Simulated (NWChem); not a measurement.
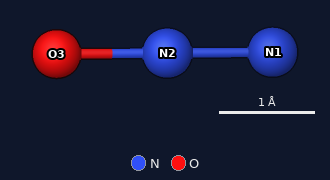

Figure 1. The input geometry (ball-and-stick view, seen on its broad side; atoms are numbered from 1 in the order of the input). Bond lengths as drawn: N–N 1.12 Å and N–O 1.17 Å.

Polarizability calculation, with input and output: N$_{2}$O

The run: polarizability calculation of N$_{2}$O, SMILES N#[N+][O-]. Method and program: PBE0/def2-TZVP, RKS (NWChem 7.3.0).

The geometry comes from this level: PBE0-D4/def2-TZVP.

### Input
```
start geom
title "N2O"
memory stack 880 mb heap 220 mb global 1100 mb
geometry units angstroms noautosym nocenter noautoz
   N    -0.511700    1.001300   -0.167900
   N    -0.008400    0.016500   -0.002800
   O     0.520100   -1.017800    0.170700
end
basis spherical bse
   N library def2-TZVP
   O library def2-TZVP
end
dft
   xc pbe0
   grid fine
   convergence energy 1e-10
   iterations 100
   mulliken
   noprint "final vectors analysis"
end
property
   response 1 0
end
task dft property
```

Run on 1 thread of Intel Xeon (Sapphire Rapids), 16 GiB of memory available, shared host.

Command:
```bash
nwchem geom.nw > geom.out
```

### Log
```
Northwest Computational Chemistry Package (NWChem) 7.3.0
             --------------------------------------------------------

           Job information
           ---------------

    nwchem branch   = 7.3.0
    use scalapack   = T
    input           = geom.nw
    prefix          = geom.
    data base       = ./geom.db
    status          = startup
    nproc           =        1

           Memory information
           ------------------

    heap     =     28835834 doubles =      220.0 Mbytes
    stack    =    115343359 doubles =      880.0 Mbytes
    global   =    144179200 doubles =     1100.0 Mbytes (distinct from heap & stack)
    total    =    288358393 doubles =     2200.0 Mbytes
    verify   = yes
    hardfail = no

           Directory information
           ---------------------

  0 permanent = .
  0 scratch   = .

                                NWChem Input Module
                                -------------------

                                        N2O
                                        ---

 Scaling coordinates for geometry "geometry" by  1.889725989
 (inverse scale =  0.529177249)

                             Geometry "geometry" -> ""
                             -------------------------

 Output coordinates in angstroms (scale by  1.889725989 to convert to a.u.)

  No.       Tag          Charge          X              Y              Z
 ---- ---------------- ---------- -------------- -------------- --------------
    1 N                    7.0000    -0.51170000     1.00130000    -0.16790000
    2 N                    7.0000    -0.00840000     0.01650000    -0.00280000
    3 O                    8.0000     0.52010000    -1.01780000     0.17070000

      Atomic Mass
      -----------

      N                 14.003070
      O                 15.994910

 Effective nuclear repulsion energy (a.u.)      61.3478661736

            Nuclear Dipole moment (a.u.)
            ----------------------------
        X                 Y               Z
 ---------------- ---------------- ----------------
     0.9828464867    -1.9233631112     0.3225762263

            XYZ format geometry
            -------------------
     3
 geometry
 N                    -0.51170000     1.00130000    -0.16790000
 N                    -0.00840000     0.01650000    -0.00280000
 O                     0.52010000    -1.01780000     0.17070000

 ==============================================================================
                                internuclear distances
 ------------------------------------------------------------------------------
       center one      |      center two      | atomic units |  angstroms
 ------------------------------------------------------------------------------
    2 N                |   1 N                |     2.11312  |     1.11821
    3 O                |   2 N                |     2.21927  |     1.17439
 ------------------------------------------------------------------------------
                         number of included internuclear distances:          2
 ==============================================================================

 ==============================================================================
                                 internuclear angles
 ------------------------------------------------------------------------------
        center 1       |       center 2       |       center 3       |  degrees
 ------------------------------------------------------------------------------
    1 N                |   2 N                |   3 O                |   179.99
 ------------------------------------------------------------------------------
                            number of included internuclear angles:          1
 ==============================================================================

                      Basis "ao basis" -> "" (spherical)
                      -----
  [basis functions not shown]

 Summary of "ao basis" -> "" (spherical)
 ------------------------------------------------------------------------------
       Tag                 Description            Shells   Functions and Types
 ---------------- ------------------------------  ------  ---------------------
 N                         def2-TZVP                11       31   5s3p2d1f
 O                         def2-TZVP                11       31   5s3p2d1f

                              NWChem Property Module
                              ----------------------

                                        N2O

                                 NWChem DFT Module
                                 -----------------

                                        N2O

 Summary of "ao basis" -> "ao basis" (spherical)
 ------------------------------------------------------------------------------
       Tag                 Description            Shells   Functions and Types
 ---------------- ------------------------------  ------  ---------------------
 N                         def2-TZVP                11       31   5s3p2d1f
 O                         def2-TZVP                11       31   5s3p2d1f

  Caching 1-el integrals
  itol2e modified to match energy
  convergence criterion.
  tol_rho modified to match energy
  convergence criterion.

            General Information
            -------------------
          SCF calculation type: DFT
          Wavefunction type:  closed shell.
          No. of atoms     :     3
          No. of electrons :    22
           Alpha electrons :    11
            Beta electrons :    11
          Charge           :     0
          Spin multiplicity:     1
          Use of symmetry is: off; symmetry adaption is: off
          Maximum number of iterations: 100
          AO basis - number of functions:    93
                     number of shells:    33
          Convergence on energy requested:  1.00D-10
          Convergence on density requested:  1.00D-05
          Convergence on gradient requested:  5.00D-04

              XC Information
              --------------
                         PBE0 Method XC Functional
                     Hartree-Fock (Exact) Exchange  0.250
          PerdewBurkeErnzerhof Exchange Functional  0.750
            Perdew 1991 LDA Correlation Functional  1.000 local
           PerdewBurkeErnz. Correlation Functional  1.000 non-local

             Grid Information
             ----------------
          Grid used for XC integration:  fine
          Radial quadrature: Mura-Knowles
          Angular quadrature: Lebedev.
          Tag              B.-S. Rad. Rad. Pts. Rad. Cut. Ang. Pts.
          ---              ---------- --------- --------- ---------
          N                   0.65       70           8.0       590
          O                   0.60       70           8.0       590
          Grid pruning is: on
          Number of quadrature shells:   210
          Spatial weights used:  Erf1

          Convergence Information
          -----------------------
          Convergence aids based upon iterative change in
          total energy or number of iterations.
          Levelshifting, if invoked, occurs when the
          HOMO/LUMO gap drops below (HL_TOL):  1.00D-02
          DIIS, if invoked, will attempt to extrapolate
          using up to (NFOCK): 10 stored Fock matrices.

                    Damping( 0%)  Levelshifting(0.5)       DIIS
                  --------------- ------------------- ---------------
          dE  on:    start            ASAP                start
          dE off:    2 iters        100 iters           100 iters

      Screening Tolerance Information
      -------------------------------
          Density screening/tol_rho:  1.00D-13
          AO Gaussian exp screening on grid/accAOfunc:  23
          CD Gaussian exp screening on grid/accCDfunc:  20
          XC Gaussian exp screening on grid/accXCfunc:  20
          Schwarz screening/accCoul:  1.00D-11

      Superposition of Atomic Density Guess
      -------------------------------------

 Sum of atomic energies:        -183.40741088

      Non-variational initial energy
      ------------------------------

 Total energy =    -184.595709
 1-e energy   =    -372.058001
 2-e energy   =     126.114427
 HOMO         =      -0.372901
 LUMO         =       0.073421

   Time after variat. SCF:      0.3

     ---------------------------------------------
      Total Density - Mulliken Population Analysis
     ---------------------------------------------

    Atom       Charge   Shell Charges
 -----------   ------   -------------------------------------------------------
    1 N    7     7.31   0.82  1.15  0.63  0.84  0.35  1.39  1.48  0.59  0.01  0.04  0.01
    2 N    7     6.13   0.82  1.16  0.56  0.57  0.06  1.21  1.28  0.34  0.02  0.10  0.02
    3 O    8     8.56   0.79  1.18  0.60  0.99  0.31  1.87  2.00  0.78  0.00  0.03  0.00
   Time prior to 1st pass:      0.3

 Grid_pts file          = ./geom.gridpts.0
 Record size in doubles =  12289        No. of grid_pts per rec  =   3070
 Max. records in memory =     46        Max. recs in file   = *********

           Memory utilization after 1st SCF pass:
           Heap Space remaining (MW):        0.00                 104
          Stack Space remaining (MW):      115.34           115342740

   convergence    iter        energy       DeltaE   RMS-Dens  Diis-err    time
 ---------------- ----- ----------------- --------- --------- ---------  ------
 d= 0,ls=0.0,diis     1   -184.4382579027 -2.46D+02  9.85D-03  1.25D+00     1.3
 d= 0,ls=0.0,diis     2   -184.3050746864  1.33D-01  5.68D-03  2.91D+00     2.4
 d= 0,ls=0.0,diis     3   -184.5420227298 -2.37D-01  1.39D-03  4.09D-02     3.5
 d= 0,ls=0.0,diis     4   -184.5438550659 -1.83D-03  8.59D-04  1.61D-02     4.6
 d= 0,ls=0.0,diis     5   -184.5444469462 -5.92D-04  4.20D-04  1.13D-02     5.7
  Resetting Diis
 d= 0,ls=0.0,diis     6   -184.5455194676 -1.07D-03  1.90D-05  3.22D-06     6.7
 d= 0,ls=0.0,diis     7   -184.5455197374 -2.70D-07  3.76D-06  1.16D-07     7.8
 d= 0,ls=0.0,diis     8   -184.5455197258  1.15D-08  2.58D-06  2.34D-07     8.8
 d= 0,ls=0.0,diis     9   -184.5455197416 -1.58D-08  1.17D-06  6.62D-08     9.9
 d= 0,ls=0.0,diis    10   -184.5455197479 -6.26D-09  2.37D-07  3.76D-09    10.9
 d= 0,ls=0.0,diis    11   -184.5455197482 -3.01D-10  6.28D-08  1.01D-10    11.9
 d= 0,ls=0.0,diis    12   -184.5455197482 -9.35D-12  7.99D-09  1.83D-12    13.0

         Total DFT energy =     -184.545519748173
      One electron energy =     -372.125267749533
           Coulomb energy =      148.343217811471
    Exchange-Corr. energy =      -22.111335983664
 Nuclear repulsion energy =       61.347866173554

 Numeric. integr. density =       22.000000021672

     Total iterative time =     12.7s

     ---------------------------------------------
      Total Density - Mulliken Population Analysis
     ---------------------------------------------

    Atom       Charge   Shell Charges
 -----------   ------   -------------------------------------------------------
    1 N    7     7.10   0.82  1.15  0.62  0.81  0.44  1.42  1.32  0.43  0.02  0.05  0.01
    2 N    7     6.63   0.82  1.15  0.59  0.62  0.01  1.55  1.40  0.28  0.03  0.15  0.01
    3 O    8     8.28   0.79  1.18  0.61  0.99  0.33  1.84  1.79  0.70  0.01  0.04  0.00

     -------------------------------------------
      Total Density - Lowdin Population Analysis
     -------------------------------------------

    Atom       Charge   Shell Charges
 -----------   ------   -------------------------------------------------------
    1 N    7     7.01   0.89  1.07  0.51  0.57  0.34  1.28  1.49  0.65  0.02  0.16  0.03
    2 N    7     7.02   0.89  1.06  0.42  0.38  0.20  1.35  1.39  0.65  0.03  0.61  0.04
    3 O    8     7.98   0.87  1.09  0.55  0.62  0.35  1.70  1.84  0.83  0.01  0.11  0.01

 center of mass
 --------------
 x =   0.04449151 y =  -0.08706682 z =   0.01460238

 moments of inertia (a.u.)
 ------------------
         112.051455213246          55.694056057643          -9.339887529915
          55.694056057643          31.525739593736          18.277008774645
          -9.339887529915          18.277008774645         137.447089566945

     Multipole analysis of the density
     ---------------------------------

     L   x y z        total         alpha         beta         nuclear
     -   - - -        -----         -----         ----         -------
     0   0 0 0     -0.000000    -11.000000    -11.000000     22.000000

     1   1 0 0     -0.002614     -0.492730     -0.492730      0.982846
     1   0 1 0      0.005160      0.964261      0.964261     -1.923363
     1   0 0 1     -0.000889     -0.161733     -0.161733      0.322576

     2   2 0 0    -11.863448    -13.069182    -13.069182     14.274916
     2   1 1 0      1.149771     14.542013     14.542013    -27.934254
     2   1 0 1     -0.192818     -2.438695     -2.438695      4.684573
     2   0 2 0    -13.525859    -34.094878    -34.094878     54.663897
     2   0 1 1      0.377321      4.772227      4.772227     -9.167133
     2   0 0 2    -11.339171     -6.438250     -6.438250      1.537328

 *** CALLING NEW AORESP DRIVER FOR CLOSED AND OPEN SHELLS ***
 Entering AOResponse driver routine

          ****************
          *** RESPONSE ***
          ****************

          -----------------------------------------------
          Solving response equations for perturbing field
          -----------------------------------------------

 number of frequencies:     1
 frequency in a.u.:  0.0000000E+00
 Perturbing field: electric
 Using El. Dipole Length Gauge

 Setting up CPKS with frequency omega =      0.00000000 a.u.

 STATIC response

                                NWChem CPHF Module
                                ------------------

  scftype          =     RHF
  nclosed          =       11
  nopen            =        0
  variables        =      902
  # of vectors     =        3
  tolerance        = 0.10D-03
  level shift      = 0.00D+00
  max iterations   =       50
  max subspace     =       30

 SCF residual:    3.4040794300586419E-007

Iterative solution of linear equations
  No. of variables      902
  No. of equations        3
  Maximum subspace       30
        Iterations       50
       Convergence  1.0D-04
        Start time     14.0

   iter   nsub   residual    time
   ----  ------  --------  ---------
     1      3    1.25D+01      16.6
     2      6    3.06D+00      19.1
     3      9    2.57D-01      21.6
     4     12    1.60D-01      24.2
     5     15    1.23D-02      26.6
     6     18    1.67D-03      29.1
     7     21    5.02D-04      31.7
     8     24    2.82D-05      34.2

 Electric Dipole Response Matrix (nonzero elements):

              1        2        3
    1   14.1679  -8.0211   1.3451
    2   -8.0211  25.7650  -2.6321
    3    1.3451  -2.6321  10.5103

 ------------------------------------------
 average:        16.81438 + I       0.00000

 DFT Linear Response polarizability / au
 Frequency  =       0.0000000 / au
 Wavelength = -999999.0000000 / nm
              X              Y              Z
 -----------------------------------------------
 X      14.1678627     -8.0210817      1.3450879
 Y      -8.0210816     25.7649928     -2.6321423
 Z       1.3450878     -2.6321421     10.5102921
 -----------------------------------------------
 Eigenvalues =      10.0688973     30.3053528     10.0688974
 Isotropic   =      16.8143825
 Anisotropic =      20.2364554
 -----------------------------------------------

 Magnetic Dipole Response Matrix (nonzero elements):
 Optical rotation tensor Beta

 *** static G'=0. Use GPRIME input with finite omega
 *** or better ORBETA without GPRIME for small or zero freq.

 zero matrix

 ------------------------------------------
 average:         0.00000 + I       0.00000

 Exiting AOResponse driver routine

 Task  times  cpu:       34.2s     wall:       34.2s
 Total times  cpu:       34.3s     wall:       34.3s
```

### Summary

```csv
quantity,value
outcome,converged
total energy,−184.545520 hartree
basis functions,93
dipole moment,0.01 D
wall time,35 s
peak memory,0.11 GiB
```
